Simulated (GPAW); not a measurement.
# 1 ML Ni on Pt(111), fcc site, 3 substrate layers: which magnetic order is lowest, part 2 of 2

Wanted: the moments of 1 ML Ni on Pt(111), fcc site, 3 substrate layers and the energy of each order that was tried.

GPAW 26.7.0; PBE; plane waves with GPAW's PAW setups, scalar-relativistic.

So far. Step 2 (Run 1 (ferro +)): After 35 cycles the largest moment stands at 0.894 μB.

## 3. Order 2, typed as antiferro q=(0,1/2,0) +-

An opposed order shows whether the pairs that it reverses prefer unlike signs.

This order needs a doubled cell of 8 atoms. Its mesh is chosen so that both cells sample the same points.

order2.py reads:

```python
import json
import numpy as np
from ase import Atoms
from ase.parallel import paropen, parprint
from gpaw import GPAW

atoms = Atoms(['Pt', 'Pt', 'Pt', 'Pt', 'Pt', 'Pt', 'Ni', 'Ni'],
    cell=[[2.773131, 0.0, 0.0],
         [-2.773132, 4.803204, 0.0],
         [0.0, 0.0, 20.610674]],
    scaled_positions=[[0.0, 0.0, 0.33963],
         [0.0, 0.5, 0.33963],
         [0.666667, 0.1666665, 0.449488],
         [0.666667, 0.6666665, 0.449488],
         [0.333333, 0.3333335, 0.559346],
         [0.333333, 0.8333335, 0.559346],
         [0.0, 0.0, 0.66037],
         [0.0, 0.5, 0.66037]],
    pbc=True,
    magmoms=[0.0, 0.0, 0.0, 0.0, 0.0, 0.0, 1.0, -1.0])
atoms.calc = GPAW(mode={'name': 'pw', 'ecut': 500},
    xc='PBE',
    kpts={'size': (14, 7, 1), 'gamma': True},
    occupations={'name': 'fermi-dirac', 'width': 0.05},
    convergence={'density': 1e-05, 'energy': 1e-05},
    maxiter=250,
    symmetry={'tolerance': 1e-4},
    txt='order2.txt')
e = atoms.get_potential_energy(force_consistent=True)
res = {'free_energy': e, 'energy_sigma0': atoms.get_potential_energy(), 'fermi_energy': atoms.calc.get_fermi_level()}
res['moments'] = atoms.get_magnetic_moments().tolist()
res['total'] = atoms.get_magnetic_moment()
parprint('site moments (muB):', np.round(res['moments'], 3))
parprint(f"total moment: {res['total']:.3f} muB")
parprint(f'free energy: {e:.6f} eV')
atoms.calc.write('order2.gpw')
with paropen('results.json', 'w') as f:
    json.dump(res, f)
```

Run with:

```
> OMP_NUM_THREADS=1 mpirun -n 4 gpaw python order2.py > order2.log
```

Numbers of over 12 decimals in the logs are rounded to 6 here.

What it wrote:

```text
site moments (muB): [-0.003  0.003 -0.041  0.041 -0.03   0.03   0.624 -0.624]
total moment: 0.000 muB
free energy: -49.988478 eV

--- order2.txt ---
Input parameters:
  mode=PW(ecut=500),
  convergence={'density': 1e-05, 'energy': 1e-05},
  kpts=MonkhorstPack(size=(14, 7, 1), gamma=True),
  maxiter=250,
  occupations=Occupations(name='fermi-dirac', width=0.05),
  symmetry=Symmetry(tolerance=0.0001),
  xc=XC(name='PBE')

Diagonalizing LCAO Hamiltonian
Converting LCAO to pw mode

         Ni
          PNi

            Pt

             Pt
               Pt

         Pt
           Pt

Atoms  # Å, Bohr magnetons
|   | symbol |         x |        y |         z |    initial magnetic moments |
|---|--------|-----------|----------|-----------|-----------------------------|
| 0 |     Pt |  0.000000 | 0.000000 |  7.000003 | ( 0.0000,  0.0000,  0.0000) |
| 1 |     Pt | -1.386566 | 2.401602 |  7.000003 | ( 0.0000,  0.0000,  0.0000) |
| 2 |     Pt |  1.386567 | 0.800533 |  9.264251 | ( 0.0000,  0.0000,  0.0000) |
| 3 |     Pt |  0.000001 | 3.202135 |  9.264251 | ( 0.0000,  0.0000,  0.0000) |
| 4 |     Pt | -0.000002 | 1.601069 | 11.528498 | ( 0.0000,  0.0000,  0.0000) |
| 5 |     Pt | -1.386568 | 4.002671 | 11.528498 | ( 0.0000,  0.0000,  0.0000) |
| 6 |     Ni |  0.000000 | 0.000000 | 13.610671 | ( 0.0000,  0.0000,  1.0000) |
| 7 |     Ni | -1.386566 | 2.401602 | 13.610671 | ( 0.0000,  0.0000, -1.0000) |

Unit cell  # Å
| periodic |         x |        y |         z |   lengths |     angles |
|----------|-----------|----------|-----------|-----------|------------|
|      yes |  2.773131 | 0.000000 |  0.000000 |  2.773131 |  90.000000 |
|      yes | -2.773132 | 4.803204 |  0.000000 |  5.546263 |  90.000000 |
|      yes |  0.000000 | 0.000000 | 20.610674 | 20.610674 | 120.000008 |

Number of symmetries: 1

BZ-sampling:
  Number of BZ points: 98
  Number of IBZ points: 50

  Monkhorst-Pack size: [14, 7, 1]
  Monkhorst-Pack shift: [0.035714, 0.0, 0.0]

Plane wave coefficients: 7032
Cutoff: 500.0 eV

Spin-components: 2 (collinear spins)
Bands:           81
Projectors:      48
Spin-degeneracy: 1
Datatype:        complex128

Parallelization:
  kpt:    4
  domain: 1
  band:   1

Density:
  Valence electrons: 128.0
  Components: 2
  Grid points: [ 15  30 108]
  Charge: 0.0  # |e|

Potential:
  Grid points: [ 15  30 108]

[... setups left out ...]
Reference energy: -3084988.173499  # eV

eigensolver:
  PPCG
  Converge bands: occupied
  niter=2

density mixing:
  MSR1-Mixer
  Pratt-step length: 0.05
  Maximum mixing coefficient: 0.75
  Old densities: 10
  SVD Regularization: 0.005
  Good broyden scale: 1.0
  Trust region scale: 1.0
  Backstep threshold: 4.0
  History deletion threshold: 6.0
  Fourier metric: weight=20.0, sigma=0.015

occupation numbers:
  Fermi-Dirac:
    width: 0.0500  # eV

poisson solver:
  ecut: 4000.0  # eV

xc functional:
  name: PBE with 2 nearest neighbor stencil

convergence criteria:
- Maximum integral of absolute [dens]ity change: 1e-05 electrons / valence electron
- Maximum [total energy] change in last 3 cyles: 1e-05 eV / valence electron
- Maximum integral of absolute [eigenst]ate change: 4e-08 eV^2 / valence electron
maximum number of iterations: 250

SCF iterations
|iter     |      energy | eigst |  dens |  magmom |
|---------|-------------|-------|-------|---------|
|iter:   1|       0s |  -63.273915 | +0.48 |       |  +0.0000|
|iter:   2|      28s |  -63.962169 | -0.46 | -0.96 |  +0.0000|
|iter:   3|      56s |  -55.199539 | -0.93 | -0.91 |  +0.0000|
|iter:   4|      84s | -158.562462 | +0.63 | -1.05 |  +0.0000|
|iter:   5|     112s |  -51.771480 | +0.24 | -0.58 |  +0.0000|
|iter:   6|     140s |  -54.043052 | -0.80 | -1.22 |  +0.0000|
|iter:   7|     168s |  -51.279286 | -0.93 | -1.15 |  +0.0000|
|iter:   8|     197s |  -50.493531 | -1.74 | -1.23 |  +0.0000|
|iter:   9|     225s |  -50.852172 | -1.93 | -1.41 |  +0.0000|
|iter:  10|     253s |  -50.041326 | -2.09 | -1.32 |  +0.0000|
[... 17 iterations left out ...]
|iter:  28|     760s |  -49.917670 | -4.69 | -2.62 |  -0.0000|
|iter:  29|     789s |  -49.917711 | -5.57 | -3.39 |  +0.0006|
|iter:  30|     817s |  -49.917771c| -5.56 | -3.27 |  -0.0001|
|iter:  31|     845s |  -49.917693c| -6.51 | -3.78 |  +0.0000|
|iter:  32|     873s |  -49.917551c| -6.25 | -4.06 |  -0.0000|
|iter:  33|     902s |  -49.917543c| -7.17 | -4.27 |  +0.0000|
|iter:  34|     931s |  -49.917523c| -7.36 | -4.47 |  +0.0000|
|iter:  35|     959s |  -49.917534c| -7.45c| -4.49 |  +0.0000|
|iter:  36|     988s |  -49.917509c| -7.96c| -4.60 |  +0.0000|
|iter:  37|    1001s |  -49.917508c| -8.06c| -5.05c|  +0.0000|

Converged in 37 steps
Energy contributions relative to reference atoms: (reference = -3084988.173499)

Energy contributions:
  Kinetic:         -36.104613
  Coulomb:          26.215218
  Zero:             -3.009330
  External:          0.000000
  Xc:              -36.947814
  Entropy:          -0.141939
  Spinorbit:         0.000000
  ----------------------------
  Free energy:     -49.988478
  Extrapolated:    -49.917508

dipole moment: (-15.033369, -26.051596, 0.102949)  # |e|*Ang

Total magnetic moment: (0.000000, 0.000000, 0.000014)

Local magnetic moments
|        x |        y |         z |
|----------|----------|-----------|
| 0.000000 | 0.000000 | -0.002735 |  # Pt   0
| 0.000000 | 0.000000 |  0.002734 |  # Pt   1
| 0.000000 | 0.000000 | -0.041171 |  # Pt   2
| 0.000000 | 0.000000 |  0.041171 |  # Pt   3
| 0.000000 | 0.000000 | -0.030409 |  # Pt   4
| 0.000000 | 0.000000 |  0.030411 |  # Pt   5
| 0.000000 | 0.000000 |  0.624092 |  # Ni   6
| 0.000000 | 0.000000 | -0.624079 |  # Ni   7

Fermi level: 1.542
Eigenvalues  # (at kpt = [0.000, 0.000, 0.000])
| band index |      eig [eV] | occ [0-1] |      eig [eV] | occ [0-1] |
|------------|---------------|-----------|---------------|-----------|
|          0 |       -61.884 |     1.000 |       -61.884 |     1.000 |
|        ... |               |           |               |           |
|         55 |         0.749 |     1.000 |         0.749 |     1.000 |
|         56 |         0.901 |     1.000 |         0.901 |     1.000 |
|         57 |         1.131 |     1.000 |         1.131 |     1.000 |
|         58 |         1.147 |     1.000 |         1.147 |     1.000 |
|         59 |         1.265 |     0.996 |         1.265 |     0.996 |
|         60 |         1.351 |     0.978 |         1.351 |     0.978 |
|         61 |         1.408 |     0.935 |         1.408 |     0.935 |
|         62 |         1.444 |     0.875 |         1.444 |     0.875 |
|         63 |         1.588 |     0.284 |         1.588 |     0.284 |
|         64 |         1.600 |     0.237 |         1.600 |     0.238 |
|         65 |         1.679 |     0.060 |         1.679 |     0.060 |
|         66 |         1.867 |     0.001 |         1.867 |     0.001 |
|         67 |         2.168 |     0.000 |         2.168 |     0.000 |
|         68 |         2.268 |     0.000 |         2.268 |     0.000 |
|         69 |         2.333 |     0.000 |         2.333 |     0.000 |
|         70 |         3.875 |     0.000 |         3.875 |     0.000 |
|        ... |               |           |               |           |
|         80 |         9.461 |     0.000 |         9.461 |     0.000 |

No gap
No difference between direct/indirect transitions
```

Elapsed: 17 min, on 4 MPI ranks of Arm Neoverse V1, shared host; peak memory 2.2 GiB; 70 min of CPU time.

Spin moment in the augmentation sphere by atom:

```tsv
atom	spin moment in the augmentation sphere (μB)
Pt1	-0.003
Pt2	0.003
Pt3	-0.041
Pt4	0.041
Pt5	-0.030
Pt6	0.030
Ni7	0.624
Ni8	-0.624
```

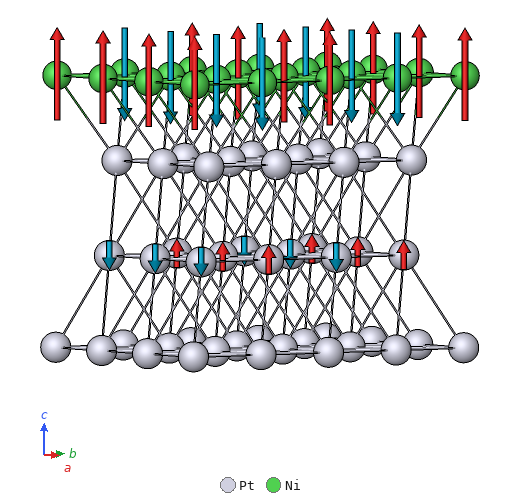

Spin moment in the augmentation sphere as arrows, the longest 0.624 μB. Up and down stand for the sign. Arrows give size and sign along the axis of quantisation, drawn up and down the page. Each arrow also spans its atom, so small moments look longer than they are. The two directions have two colours. 3×2×1 cells are drawn. Some periodic images of atoms are drawn too.

Numbers from this step:

```yaml
magnetization: 0 μB
final_state: antiferromagnetic
```

It lies 60.8 meV a seeded atom over the first start, and its largest moment is 0.624 μB against 0.894 μB.

## 4. Start 3: no spin polarisation

A run without seeds gives the energy of the state without moments.

nospin.py reads:

```python
import json
import numpy as np
from ase import Atoms
from ase.parallel import paropen, parprint
from gpaw import GPAW

atoms = Atoms(['Pt', 'Pt', 'Pt', 'Ni'],
    cell=[[2.773131, 0.0, 0.0],
         [-1.386566, 2.401602, 0.0],
         [0.0, 0.0, 20.610674]],
    scaled_positions=[[0.0, 0.0, 0.33963],
         [0.666667, 0.333333, 0.449488],
         [0.333333, 0.666667, 0.559346],
         [0.0, 0.0, 0.66037]],
    pbc=True)
atoms.calc = GPAW(mode={'name': 'pw', 'ecut': 500},
    xc='PBE',
    kpts={'size': (14, 14, 1), 'gamma': True},
    occupations={'name': 'fermi-dirac', 'width': 0.05},
    convergence={'density': 1e-05, 'energy': 1e-05},
    maxiter=250,
    symmetry={'tolerance': 1e-4},
    txt='nospin.txt')
e = atoms.get_potential_energy(force_consistent=True)
res = {'free_energy': e, 'energy_sigma0': atoms.get_potential_energy(), 'fermi_energy': atoms.calc.get_fermi_level()}
parprint(f'free energy: {e:.6f} eV')
atoms.calc.write('nospin.gpw')
with paropen('results.json', 'w') as f:
    json.dump(res, f)
```

Run with:

```
> OMP_NUM_THREADS=1 mpirun -n 4 gpaw python nospin.py > nospin.log
```

What it wrote:

```text
free energy: -24.978753 eV

--- nospin.txt ---
Input parameters:
  mode=PW(ecut=500),
  convergence={'density': 1e-05, 'energy': 1e-05},
  kpts=MonkhorstPack(size=(14, 14, 1), gamma=True),
  maxiter=250,
  occupations=Occupations(name='fermi-dirac', width=0.05),
  symmetry=Symmetry(tolerance=0.0001),
  xc=XC(name='PBE')

Diagonalizing LCAO Hamiltonian
Converting LCAO to pw mode

       Ni

        Pt

           Pt

[...]
|          0 |       -61.378 |     2.000 |
|        ... |               |           |
|         26 |         0.104 |     2.000 |
|         27 |         0.219 |     2.000 |
|         28 |         0.219 |     2.000 |
|         29 |         0.693 |     2.000 |
[...]
|         39 |         8.305 |     0.000 |
|         40 |         9.224 |     0.000 |
|         41 |        11.469 |     0.000 |
|         42 |        11.816 |     0.000 |

No gap
No difference between direct/indirect transitions

[key lines of the parts left out:]
Free energy:     -24.978753
Converged in 23 steps
dipole moment: (-7.516510, -13.021821, 0.046490)  # |e|*Ang
Fermi level: 1.514
```

Elapsed: 37 s, on 4 MPI ranks; peak memory 0.86 GiB.

This step gave:

| Item | Value |
| --- | --- |
| final state | non-magnetic (no spin polarisation) |

It lies 76.3 meV a seeded atom over the first start.

## 5. The states side by side

These are free energies at a smearing of 0.05 eV, so its entropy term is in the differences. They are divided by the number of seeded atoms, so that cells of unlike size compare. Wavevectors q in the names are fractions of the reciprocal vectors of the first run's cell.

Orders:

```tsv
start	final state	typed order kept	energy over the lowest (meV a seeded atom)	largest site moment (μB)	net moment (μB a primitive cell)	mesh matched	CPU time (s)
ferro +	ferromagnetic	yes	0	0.8935	1.337	yes	417.2
antiferro q=(0,1/2,0) +-	antiferromagnetic	yes	60.78	0.6241	0	yes	4170
no spin polarisation	non-magnetic	-	76.27	0	0	yes	149.2
```

## 6. Outcome

```
lowest state found                 : ferromagnetic (typed ferro +)
largest site moment                : 0.894 μB
next state                         : antiferromagnetic, 60.8 meV a seeded atom higher
energy gained by spin polarisation : 76.3 meV a seeded atom
```

In words: The lowest state found is ferromagnetic, reached from the start ferro +, with moments up to 0.894 μB. The next state costs 61 meV a seeded atom. This is the lowest of 3 finished starts, no proof of the ground state.

[Logs and program files are shortened in this print: banners, set-up blocks, solver, clock and traceback lines can be left out without a mark of their own.]

[Logs are printed without paths, hosts, clocks, repeated set-up lines and the standing remarks that a program may print on its own settings, such as how far it seeks lower states.]

[Hosts, paths, dates, database ids (printed as entryN), source tags and the programs' standing remarks are cut or masked in the printed files.]

[Where a cell is said to come from a database of computed structures, the database is the Materials Project.]
